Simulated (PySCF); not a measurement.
## Electronic structure of MgGa (charge −1, triplet) in real space

```xyz
2

Mg    0.0000    0.0000   -1.9985
Ga    0.0000    0.0000    0.6955
```

Theory: PySCF, PBE0/def2-SVPD, non-relativistic Hamiltonian with scalar-relativistic core potentials where named, at a bond length of 2.694 Å.

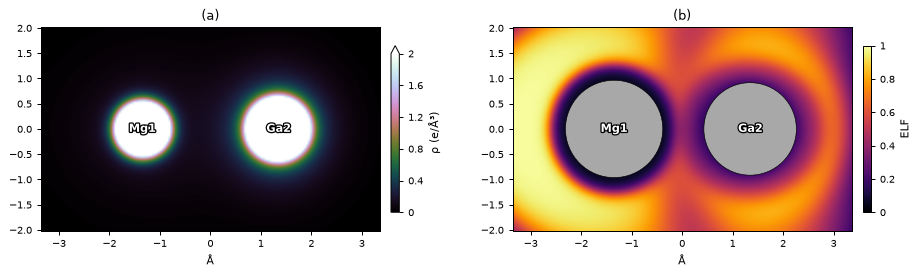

Figure 1. (a) electron density; (b) ELF on a plane that holds the molecular axis. Grey discs cover the atomic cores in the ELF map.

Describe what can be read from this map.

- Atoms in the plane: Mg and Ga.
- Mg–Ga (2.69 Å): the density is about 0.17 e/Å³ at the midpoint, with its minimum of 0.14 e/Å³ about 1.1 Å from Mg; the ELF is about 0.40 at the midpoint.

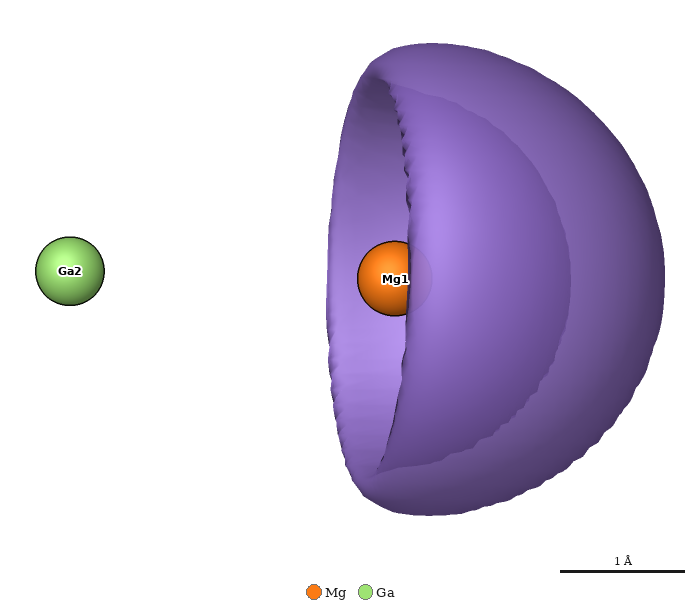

Figure 2. Isosurface of the ELF at 0.9 (purple), seen from one side. Only the valence region is drawn (cores and ρ < 0.01 e/Å³ removed).

Identify the bonds, lone pairs and shells in this picture.

The ELF exceeds this value in one region wrapped around Mg (its valence shell).
